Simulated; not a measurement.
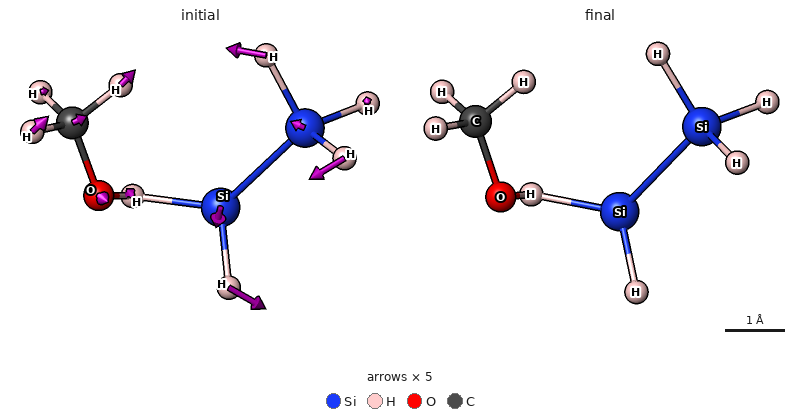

The structure of CH₈OSi₂ before (left) and after (right) a constrained relaxation, at one scale. The purple arrows give the displacements, 5 times their true length.

A ball-and-stick model, seen from a free direction.

The reaction that was planned forms Si1–H3, Si1–O4 and breaks H3–O4 (atoms numbered from 1 in input order).

These are results of RKS PBE0-D4/def2-SVP, not measurements. Settings: held fixed: the distance between atoms 1 (Si) and 3 (H), the distance between atoms 1 (Si) and 4 (O), the distance between atoms 3 (H) and 4 (O), counting from 1; force threshold 0.08 eV/Å; at most 120 steps.

> What changed between the two?

The optimiser took 4 steps. The atom that moves furthest after the best rigid fit is an H atom (0.16 Å). Largest moves by element: H 0.16 Å, Si 0.10 Å, O 0.07 Å, C 0.06 Å. Among the contacts that change: Si–Si 2.296 → 2.368 Å, H–Si 1.480 → 1.507 Å, C–O 1.381 → 1.407 Å, C–H 1.093 → 1.104 Å. Bond angles that change, for instance: H–Si–H 107.7° → 115.4°, Si–Si–H 131.3° → 124.1°, Si–Si–H 120.1° → 114.8°. The run took of the order of 22 core-seconds on a shared host.
